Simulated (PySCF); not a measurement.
**HBr: frequency calculation**

HBr, computed with RKS PBE0-D4/def2-TZVP, density fitting (PySCF 2.14.0).

The geometry comes from this level: PBE0-D4/def2-TZVP.

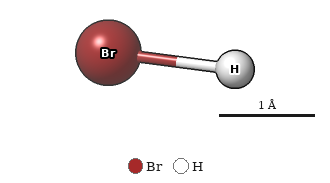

The structure as given in the input (ball-and-stick view, seen at a tilt).

### Key numbers

- outcome: converged
- total energy: −70054.5796 eV
- hardware: 4 threads of Arm Neoverse V1, 23 GiB of memory available, shared host
- wall time: 5.9 s (CPU time 17 s)
- peak memory: 0.57 GiB

### The input
```python
import json, numpy as np
from pyscf import gto, scf, dft, mp, cc
EV, BOHR = 27.211386245988, 0.529177210903
mol = gto.M(atom="""
Br 2.435321 0.329827 -1.123145
H 1.156721 0.158936 -0.527701
""", basis="def2-tzvp", charge=0, spin=0, max_memory=8670, verbose=0)
def mean_field(mol, dm=None):
    mf = dft.RKS(mol, xc="pbe0").density_fit()
    mf.conv_tol = 1e-9; mf.grids.level = 4
    mf.kernel(dm0=dm)
    if not mf.converged: mf = mf.newton().run(mf.mo_coeff, mf.mo_occ)
    assert mf.converged
    return mf
def d4(mol):
    from pyscf.dispersion.dftd4 import DFTD4Dispersion
    real = gto.M(atom=[(mol.atom_pure_symbol(i), mol.atom_coord(i)) for i in range(2)], unit='B', charge=mol.charge, spin=None, basis='def2-svp', verbose=0)
    r = DFTD4Dispersion(real, xc="pbe0", atm=True).get_dispersion(grad=True); return r["energy"], r["gradient"]
def energy_and_gradient(mol, dm=None):
    mf = mean_field(mol, dm); e, g = d4(mol)
    return mf, (mf.e_tot + e) * EV, (mf.nuc_grad_method().kernel()[:2] + g) * EV / BOHR
out = {}
from pyscf.hessian import thermo
mf = mean_field(mol); n = mol.natm; h = mf.Hessian().kernel(); x0 = mol.atom_coords()
for i in range(n):
    for a in range(3):
        g = []
        for s in (1, -1):
            x = x0.copy(); x[i, a] += s * 0.005; g.append(d4(mol.set_geom_(x, unit='B', inplace=False))[1])
        h[i, :, a, :] += (g[0] - g[1]) / 0.01
for i in range(n): h[i, i] -= h[i].sum(0)  # translational sum rule: the analytic Hessian lacks the grid's response
w = thermo.harmonic_analysis(mol, h, imaginary_freq=False)['freq_wavenumber']; r = w[w > 0] * 1.239842e-4; T = [298.15, 498.15, 698.15, 898.15]
print("Vibrations: " + " ".join(f"{a:.2f}" for a in w) + f" cm⁻¹, zero-point energy {r.sum() / 2:.6f} eV")
A = [r.sum() / 2 + 8.617333e-5 * t * np.log(1 - np.exp(-r / 8.617333e-5 / t)).sum() for t in T]
out.update(energy=(mf.e_tot + d4(mol)[0]) * EV, converged=True, hessian=(h.transpose(0, 2, 1, 3).reshape(3 * n, -1) * EV / BOHR**2).round(5).tolist(), temperatures=T, free_energy=A)
out['s2'] = mf.spin_square()[0]; out['nelec'] = mol.nelec
print(f"Total energy {out['energy']:.6f} eV, <S^2> {out['s2']:.4f}")
json.dump(out, open("out.json", "w"), default=float)
```

Launched with:
```bash
OMP_NUM_THREADS=4 python run.py
```

### Log
```
Vibrations: 2665.59 cm⁻¹, zero-point energy 0.165245 eV
Total energy -70054.579555 eV, <S^2> 0.0000
```
